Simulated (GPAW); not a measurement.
**Screening of a field by 1T-MgI2 monolayer**

Wanted: the out-of-plane polarisability of 1T-MgI2 monolayer.

Method: GPAW, PAW setups; layer in a repeated cell with vacuum, relaxation of atoms and in-plane cell, in the first sound run; inputs show where later runs differ, in GPAW 26.7.0.

## 1. The starting structure

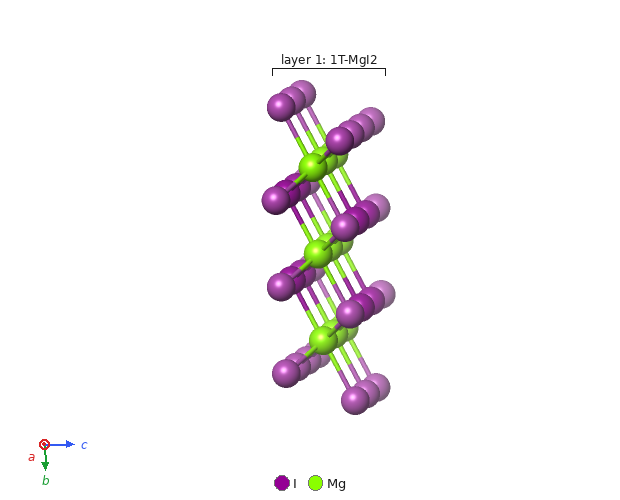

Start, viewed from the side, with the c axis across the page; iodine purple, magnesium green. 2×2×1 cells are drawn. Some periodic images of atoms are drawn too.

The cell holds 3 atoms: 2 I and 1 Mg. Cell: a = 4.200 Å, b = 4.200 Å, c = 16.592 Å, α = 90.0°, β = 90.0°, γ = 120.0°. Vacuum lies along c.

Coordinates:

```cif
data_structure
_symmetry_space_group_name_H-M 'P 1'
_symmetry_Int_Tables_number 1
_cell_length_a 4.2000
_cell_length_b 4.2000
_cell_length_c 16.5921
_cell_angle_alpha 90.000
_cell_angle_beta 90.000
_cell_angle_gamma 120.000
_cell_volume 253.47
loop_
_atom_site_label
_atom_site_type_symbol
_atom_site_fract_x
_atom_site_fract_y
_atom_site_fract_z
_atom_site_occupancy
I1 I 0.66667 0.33333 0.42189 1
Mg2 Mg 0.00000 0.00000 0.50000 1
I3 I 0.33333 0.66667 0.57811 1
```

## 2. Relaxing the atoms

Forces are removed first; all later runs use this geometry.

Input file run.py:

```python
import json
import numpy as np
from ase import Atoms
from ase.filters import FrechetCellFilter
from ase.optimize import BFGS
from gpaw import GPAW, PW

slab = Atoms(
    ['I', 'Mg', 'I'],
    positions=[
        [2.10000, 1.21244, 7.00000],
        [0.00000, 0.00000, 8.29605],
        [-0.00000, 2.42487, 9.59210]],
    cell=[[4.2, 0.0, 0.0], [-2.1, 3.63731, 0.0], [0.0, 0.0, 16.5921]],
    pbc=[True, True, True])

slab.calc = GPAW(mode=PW(600), xc='PBE', kpts={'size': (9, 9, 1), 'gamma': True},
                 occupations={'name': 'fermi-dirac', 'width': 0.05}, nbands='200%',
                 convergence={'density': 1e-05}, maxiter=200,
                 symmetry={'tolerance': 1e-3}, txt='slab.txt')
result = {}
# The in-plane cell is free; stress needs a cell that repeats along all three vectors
path = []
opt = BFGS(FrechetCellFilter(slab, mask=[1, 1, 0, 0, 0, 1]), maxstep=0.2)
opt.attach(lambda: path.append((slab.get_potential_energy(), slab.positions.tolist(), slab.get_forces().tolist())))
result['relaxed'] = bool(opt.run(fmax=0.02, steps=45))
result['path'] = path
result['cell'] = slab.cell.tolist()
print('in-plane lattice', slab.cell.cellpar().round(4)[[0, 1, 5]])
energy = slab.get_potential_energy()
fermi = slab.calc.get_fermi_level()
v = slab.calc.get_electrostatic_potential().mean((0, 1)) - fermi
n = slab.calc.get_pseudo_density().mean((0, 1))
L = slab.cell[2, 2]
z = np.arange(len(v)) * L / len(v)
low, high = slab.positions[:, 2].min(), slab.positions[:, 2].max()
below, above = np.interp([low - 4.8, high + 4.8], z, v)
slopes = [np.interp(x, z, np.gradient(v, z)) for x in (low - 4.8, high + 4.8)]
eps = np.array([[slab.calc.get_eigenvalues(k, s) for k in range(len(slab.calc.get_ibz_k_points()))]
                for s in range(slab.calc.get_number_of_spins())]) - fermi
top, bottom = eps[eps < 0].max(), eps[eps > 0].min()
dipole = slab.get_dipole_moment()[2]
print(f'energy {energy:.4f} eV, Fermi level {fermi:.4f} eV, dipole {dipole:.5f} e A')
print(f'potential 4.8 A off the faces, from the Fermi level: lower {below:.4f} eV, upper {above:.4f} eV')
print(f'slope of the potential there: lower {slopes[0]:.5f}, upper {slopes[1]:.5f} eV/A')
print(f'nearest levels on the mesh: {top:.4f} and {bottom:.4f} eV')
print('magnetic moment', round(slab.get_magnetic_moment(), 3))
result.update(energy=energy, fermi=fermi, dipole=dipole, below=below, above=above, slopes=slopes, edges=[top, bottom],
              z=z.tolist(), v=v.tolist(), n=n.tolist(), positions=slab.positions.tolist(),
              forces=slab.get_forces(apply_constraint=False).tolist(), moments=slab.get_magnetic_moments().tolist())
json.dump(result, open('result.json', 'w'))
```

On the command line:

```bash
> OMP_NUM_THREADS=1 OPENBLAS_NUM_THREADS=1 python run.py
```

Output:

```text
Step          Energy          fmax
BFGS:    0       -6.978589        2.432830
BFGS:    1       -7.198451        2.021196
BFGS:    2       -7.692207        0.650007
BFGS:    3       -7.733910        0.332700
BFGS:    4       -7.744895        0.383909
BFGS:    5       -7.755691        0.428435
BFGS:    6       -7.778187        0.428230
BFGS:    7       -7.802208        0.311490
BFGS:    8       -7.818111        0.137716
BFGS:    9       -7.822687        0.031761
BFGS:   10       -7.822936        0.002077
in-plane lattice [  4.2039   4.2039 120.    ]
energy -7.8229 eV, Fermi level -1.3461 eV, dipole 0.00015 e A
potential 4.8 A off the faces, from the Fermi level: lower 4.8830 eV, upper 4.8830 eV
slope of the potential there: lower -0.00013, upper 0.00013 eV/A
nearest levels on the mesh: -1.5925 and 2.1296 eV
magnetic moment 0.0
```

The job ended after 6.5 min (1 thread of Arm Neoverse V2, shared host; peak memory 0.37 GiB).

Numbers from this step:

| Property | Result |
| --- | --- |
| dipole along the normal | 1.45e-4 e·Å |
| levels nearest the Fermi level on the mesh | -1.593, 2.130 eV from the Fermi level |

The electrostatic potential energy of an electron (without an applied field's), less the Fermi level, planar mean by z:

```csv
z (Å),"electrostatic potential energy of an electron (without an applied field's), less the Fermi level, planar mean (eV)"
0,4.88
2,4.88
4,4.86
6,-2.67
8,-3.54
10,-14.2
12,4.76
14,4.88
16,4.88
```

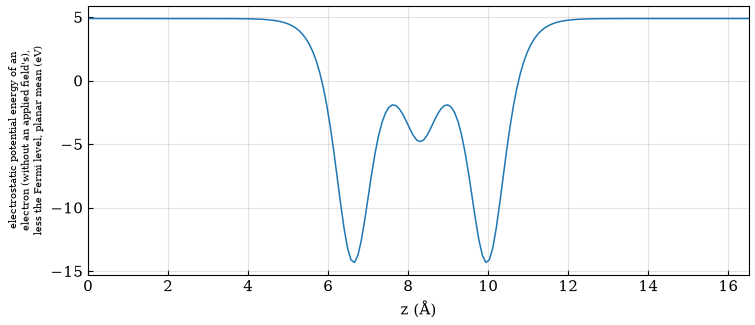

Electrostatic potential energy of an electron (without an applied field's), less the Fermi level, planar mean against z.

The pseudo valence density, planar mean oscillates, so the rows of the table below give means over windows of 2 Å about each position, cut where the curve ends. Its maxima inside the range that stand out by 2 % of the span (Å: e/Å³): 6.2: 0.245, 7.1: 0.280, 8.3: 0.929, 9.5: 0.280, 10.4: 0.245. Its minima: 6.6: 0.129, 7.6: 0.187, 9.0: 0.187, 10.0: 0.129.

Pseudo valence density, planar mean against z; means over each step:

| z (Å) | pseudo valence density, planar mean (e/Å³) |
| --- | --- |
| 2 | 9.5e-6 |
| 4 | 0.00362 |
| 6 | 0.150 |
| 8 | 0.404 |
| 10 | 0.206 |
| 12 | 0.0203 |
| 14 | 5.5e-5 |

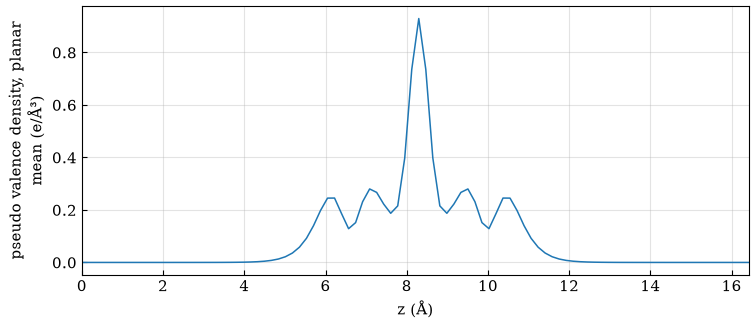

Pseudo valence density, planar mean, plotted against z.

The relaxation lowered the energy of the cell by 0.844 eV (energies extrapolated to zero smearing; the optimiser's log prints free energies). The largest force left on a free atom is 7.3e-4 eV/Å.

## 3. The slab's potential

With the geometry fixed, the planar mean of the potential gives the vacuum level on each side.

This step: GPAW, PAW setups; slab in vacuum (GPAW 26.7.0).

The cell differs from the one that the last finished run ended in (c 16.592 → 17.349 Å).

run.py, as its differences from that of step 2:

```diff
@@ -3,4 +3,2 @@
 from ase import Atoms
-from ase.filters import FrechetCellFilter
-from ase.optimize import BFGS
 from gpaw import GPAW, PW
@@ -10,21 +8,14 @@
     positions=[
-        [2.10000, 1.21244, 7.00000],
-        [0.00000, 0.00000, 8.29605],
-        [-0.00000, 2.42487, 9.59210]],
-    cell=[[4.2, 0.0, 0.0], [-2.1, 3.63731, 0.0], [0.0, 0.0, 16.5921]],
-    pbc=[True, True, True])
+        [2.10196, 1.21357, 7.00000],
+        [-0.00000, 0.00000, 8.67432],
+        [0.00000, 2.42714, 10.34865]],
+    cell=[[4.20393, -0.0, 0.0], [-2.10196, 3.64071, 0.0], [0.0, 0.0, 17.3486]],
+    pbc=[True, True, False])
 
-slab.calc = GPAW(mode=PW(600), xc='PBE', kpts={'size': (9, 9, 1), 'gamma': True},
+slab.calc = GPAW(mode=PW(400), xc='PBE', kpts={'size': (9, 9, 1), 'gamma': True},
                  occupations={'name': 'fermi-dirac', 'width': 0.05}, nbands='200%',
                  convergence={'density': 1e-05}, maxiter=200,
+                 poissonsolver={'dipolelayer': 'xy'},
                  symmetry={'tolerance': 1e-3}, txt='slab.txt')
 result = {}
-# The in-plane cell is free; stress needs a cell that repeats along all three vectors
-path = []
-opt = BFGS(FrechetCellFilter(slab, mask=[1, 1, 0, 0, 0, 1]), maxstep=0.2)
-opt.attach(lambda: path.append((slab.get_potential_energy(), slab.positions.tolist(), slab.get_forces().tolist())))
-result['relaxed'] = bool(opt.run(fmax=0.02, steps=45))
-result['path'] = path
-result['cell'] = slab.cell.tolist()
-print('in-plane lattice', slab.cell.cellpar().round(4)[[0, 1, 5]])
 energy = slab.get_potential_energy()
```

Output:

```text
energy -7.7686 eV, Fermi level -0.8492 eV, dipole 0.00070 e A
potential 4.8 A off the faces, from the Fermi level: lower 4.2352 eV, upper 4.2288 eV
slope of the potential there: lower -0.00014, upper 0.00014 eV/A
nearest levels on the mesh: -2.2434 and 1.4770 eV
magnetic moment 0.0
```

Run time: 20 s. Hardware: 1 thread; peak memory 0.2 GiB.

Numbers from this step:

```
dipole along the normal                    : 6.98e-4 e·Å
levels nearest the Fermi level on the mesh : -2.243, 1.477 eV from the Fermi level
upper work function                        : 4.229 eV
lower work function                        : 4.235 eV
upper ionisation energy                    : 6.472 eV
```

Electrostatic potential energy of an electron (without an applied field's), less the Fermi level, planar mean against z:

```csv
z (Å),"electrostatic potential energy of an electron (without an applied field's), less the Fermi level, planar mean (eV)"
0,4.23
1,4.24
2,4.24
3,4.23
4,4.23
5,4.10
6,1.56
7,-14.9
8,-2.60
9,-3.99
10,-10.4
11,-2.79
12,3.84
13,4.21
14,4.23
15,4.23
16,4.23
17,4.23
```

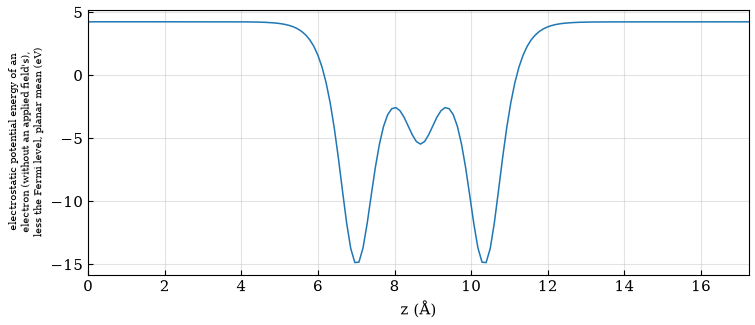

Electrostatic potential energy of an electron (without an applied field's), less the Fermi level, planar mean against z.

The pseudo valence density, planar mean oscillates, so the rows of the table below give means over windows of 1.07 Å about each position, cut where the curve ends. Its maxima inside the range that stand out by 2 % of the span (Å: e/Å³): 6.4: 0.245, 7.5: 0.282, 8.8: 0.848, 9.9: 0.282, 10.9: 0.245. Its minima: 7.1: 0.136, 7.9: 0.196, 9.4: 0.196, 10.3: 0.136.

The pseudo valence density, planar mean by z; means over each step:

```csv
z (Å),"pseudo valence density, planar mean (e/Å³)"
2.67,1.0e-5
3.74,2.5e-4
4.81,0.00603
5.88,0.106
6.95,0.203
8.02,0.329
9.09,0.451
10.16,0.208
11.23,0.150
12.30,0.0119
13.37,4.9e-4
14.44,2.0e-5
```

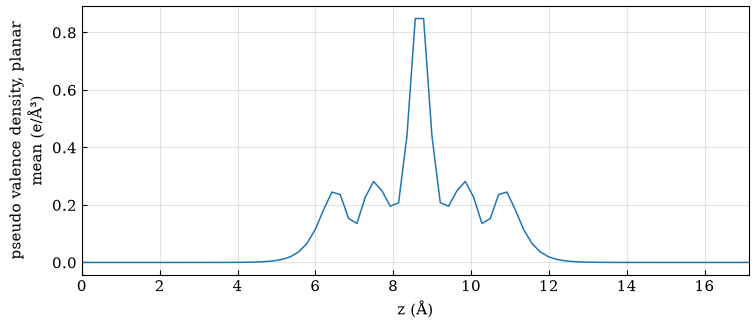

Pseudo valence density, planar mean, plotted against z.

The layer is gapped, so the Fermi level lies somewhere inside the gap, set by smearing and numerics, and these work functions are no property of the material; the band edges below the vacuum level are. The potential is flat to 1.4e-4 eV/Å where it is read, so the vacuum is wide enough.

## 4. In a field

A uniform field along the normal polarises the slab; the atoms stay fixed, so this is the electronic response alone.

run.py, as its differences from that of step 3:

```diff
@@ -4,2 +4,3 @@
 from gpaw import GPAW, PW
+from gpaw.external import ConstantElectricField
 
@@ -18,2 +19,3 @@
                  poissonsolver={'dipolelayer': 'xy'},
+                 external=ConstantElectricField(-0.2, [0, 0, 1]),
                  symmetry={'tolerance': 1e-3}, txt='slab.txt')
```

Output:

```text
energy -7.7773 eV, Fermi level -1.1388 eV, dipole -0.08769 e A
potential 4.8 A off the faces, from the Fermi level: lower 4.0043 eV, upper 5.0410 eV
slope of the potential there: lower -0.00011, upper 0.00019 eV/A
nearest levels on the mesh: -1.9448 and 1.7635 eV
magnetic moment 0.0
```

Run time: 86 s. Hardware: 1 thread; peak memory 0.29 GiB.

Numbers from this step:

* dipole along the normal: -0.08769 e·Å
* levels nearest the Fermi level on the mesh: -1.945, 1.763 eV from the Fermi level
* potential below the slab, the applied field's own ramp left out: 4.004 eV from the Fermi level
* potential above the slab, the applied field's own ramp left out: 5.041 eV from the Fermi level

The electrostatic potential energy of an electron (without an applied field's), less the Fermi level, planar mean by z:

```csv
z (Å),"electrostatic potential energy of an electron (without an applied field's), less the Fermi level, planar mean (eV)"
0,4.52
2,4.00
4,4.00
6,1.40
8,-2.41
10,-9.87
12,4.62
14,5.04
16,5.04
```

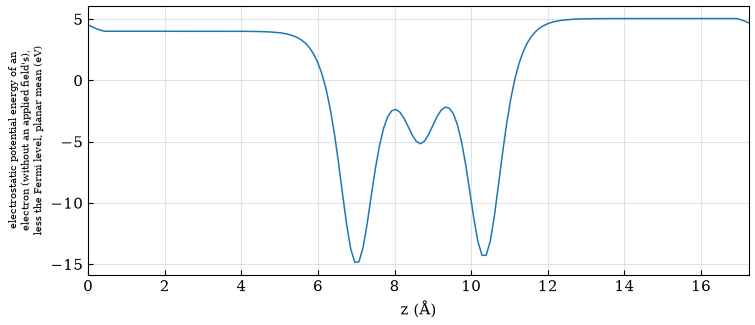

Electrostatic potential energy of an electron (without an applied field's), less the Fermi level, planar mean against z.

Force by atom:

```
atom  x (eV/Å)  y (eV/Å)  z (eV/Å)    size
  I1    0.0000    0.0000    0.0398  0.0398
 Mg2    0.0000    0.0000   -0.0827  0.0827
  I3    0.0000    0.0000    0.0428  0.0428
```

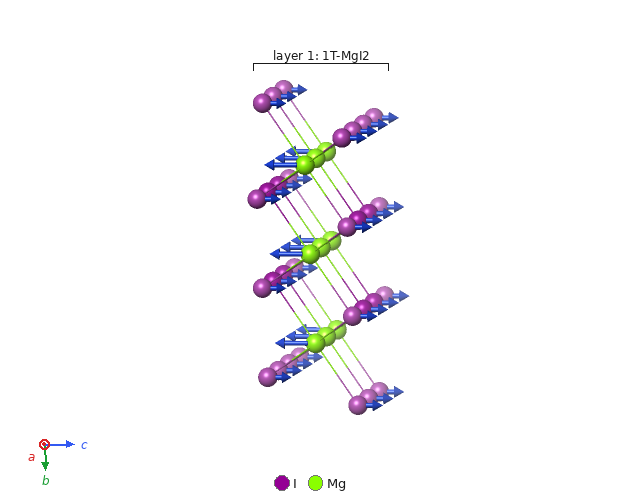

Force as arrows, the longest 0.0827 eV/Å. 2×2×1 cells are drawn. Some periodic images of atoms are drawn too.

The dipole is now -0.0877 e Å, against 7.0e-4 in the run without a field.

## 5. Field on

run.py, as its differences from that of step 4:

```diff
@@ -19,3 +19,3 @@
                  poissonsolver={'dipolelayer': 'xy'},
-                 external=ConstantElectricField(-0.2, [0, 0, 1]),
+                 external=ConstantElectricField(-0.1, [0, 0, 1]),
                  symmetry={'tolerance': 1e-3}, txt='slab.txt')
```

Output:

```text
energy -7.7708 eV, Fermi level -1.1956 eV, dipole -0.04384 e A
potential 4.8 A off the faces, from the Fermi level: lower 4.3196 eV, upper 4.8378 eV
slope of the potential there: lower -0.00013, upper 0.00016 eV/A
nearest levels on the mesh: -1.8947 and 1.8226 eV
magnetic moment 0.0
```

Wall time 82 s (1 thread); peak memory 0.29 GiB.

Numbers from this step:

```yaml
dipole_along_the_normal: -0.04384 e·Å
levels_nearest_the_fermi_level_on_the_mesh: -1.895, 1.823 eV from the Fermi level
potential_below_the_slab_the_applied_field_s_own_ramp_left_out: 4.320 eV from the Fermi level
potential_above_the_slab_the_applied_field_s_own_ramp_left_out: 4.838 eV from the Fermi level
```

The electrostatic potential energy of an electron (without an applied field's), less the Fermi level, planar mean by z:

```
z (Å)  electrostatic potential energy of an electron (without an applied field's), less the Fermi level, planar mean (eV)
    0                                                                                                                4.58
    2                                                                                                                4.32
    4                                                                                                                4.31
    6                                                                                                                1.68
    8                                                                                                               -2.30
   10                                                                                                               -9.92
   12                                                                                                                4.43
   14                                                                                                                4.84
   16                                                                                                                4.84
```

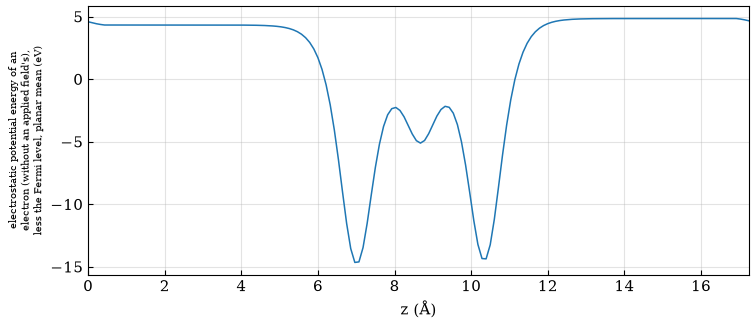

Electrostatic potential energy of an electron (without an applied field's), less the Fermi level, planar mean against z.

The dipole is now -0.0438 e Å, against 7.0e-4 in the run without a field.

## 6. Field on

run.py, as its differences from that of step 5:

```diff
@@ -19,3 +19,3 @@
                  poissonsolver={'dipolelayer': 'xy'},
-                 external=ConstantElectricField(-0.1, [0, 0, 1]),
+                 external=ConstantElectricField(-0.05, [0, 0, 1]),
                  symmetry={'tolerance': 1e-3}, txt='slab.txt')
```

Output:

```text
energy -7.7691 eV, Fermi level -1.2185 eV, dipole -0.02192 e A
potential 4.8 A off the faces, from the Fermi level: lower 4.4719 eV, upper 4.7310 eV
slope of the potential there: lower -0.00013, upper 0.00015 eV/A
nearest levels on the mesh: -1.8735 and 1.8461 eV
magnetic moment 0.0
```

Wall time 86 s (1 thread); peak memory 0.29 GiB.

## 7. Field on

run.py, as its differences from that of step 6:

```diff
@@ -19,3 +19,3 @@
                  poissonsolver={'dipolelayer': 'xy'},
-                 external=ConstantElectricField(-0.05, [0, 0, 1]),
+                 external=ConstantElectricField(0.05, [0, 0, 1]),
                  symmetry={'tolerance': 1e-3}, txt='slab.txt')
```

Output:

```text
energy -7.7691 eV, Fermi level -1.2183 eV, dipole 0.02191 e A
potential 4.8 A off the faces, from the Fermi level: lower 4.7308 eV, upper 4.4717 eV
slope of the potential there: lower -0.00015, upper 0.00013 eV/A
nearest levels on the mesh: -1.8737 and 1.8459 eV
magnetic moment 0.0
```

Wall time 82 s (1 thread); peak memory 0.29 GiB.

Electrostatic potential energy of an electron (without an applied field's), less the Fermi level, planar mean against z:

```
z (Å)  electrostatic potential energy of an electron (without an applied field's), less the Fermi level, planar mean (eV)
    0                                                                                                                4.60
    2                                                                                                                4.73
    4                                                                                                                4.72
    6                                                                                                                2.03
    8                                                                                                               -2.21
   10                                                                                                               -10.1
   12                                                                                                                4.08
   14                                                                                                                4.47
   16                                                                                                                4.47
```

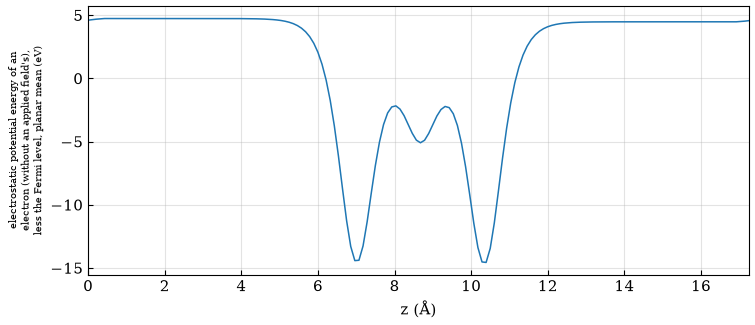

Electrostatic potential energy of an electron (without an applied field's), less the Fermi level, planar mean, plotted against z.

## 8. Field on

run.py, as its differences from that of step 7:

```diff
@@ -19,3 +19,3 @@
                  poissonsolver={'dipolelayer': 'xy'},
-                 external=ConstantElectricField(0.05, [0, 0, 1]),
+                 external=ConstantElectricField(0.1, [0, 0, 1]),
                  symmetry={'tolerance': 1e-3}, txt='slab.txt')
```

Output:

```text
energy -7.7708 eV, Fermi level -1.1951 eV, dipole 0.04383 e A
potential 4.8 A off the faces, from the Fermi level: lower 4.8373 eV, upper 4.3191 eV
slope of the potential there: lower -0.00016, upper 0.00013 eV/A
nearest levels on the mesh: -1.8952 and 1.8222 eV
magnetic moment 0.0
```

It took 82 s on 1 thread; peak memory 0.29 GiB.

The electrostatic potential energy of an electron (without an applied field's), less the Fermi level, planar mean by z:

| z (Å) | electrostatic potential energy of an electron (without an applied field's), less the Fermi level, planar mean (eV) |
| --- | --- |
| 0 | 4.58 |
| 1 | 4.84 |
| 2 | 4.84 |
| 3 | 4.84 |
| 4 | 4.83 |
| 5 | 4.69 |
| 6 | 2.12 |
| 7 | -14.4 |
| 8 | -2.20 |
| 9 | -3.67 |
| 10 | -10.1 |
| 11 | -2.63 |
| 12 | 3.94 |
| 13 | 4.30 |
| 14 | 4.32 |
| 15 | 4.32 |
| 16 | 4.32 |
| 17 | 4.35 |

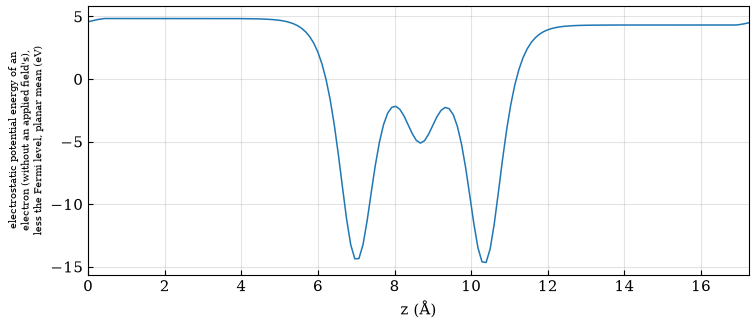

Electrostatic potential energy of an electron (without an applied field's), less the Fermi level, planar mean against z.

The dipole is now 0.0438 e Å, against 7.0e-4 in the run without a field.

[end of part 1 of 2]

[Logs are printed without paths, hosts, clocks, repeated set-up lines and the standing remarks that a program may print on its own settings, such as how far it seeks lower states.]

[Hosts, paths, dates, database ids (printed as entryN), source tags and the programs' standing remarks are cut or masked in the printed files.]
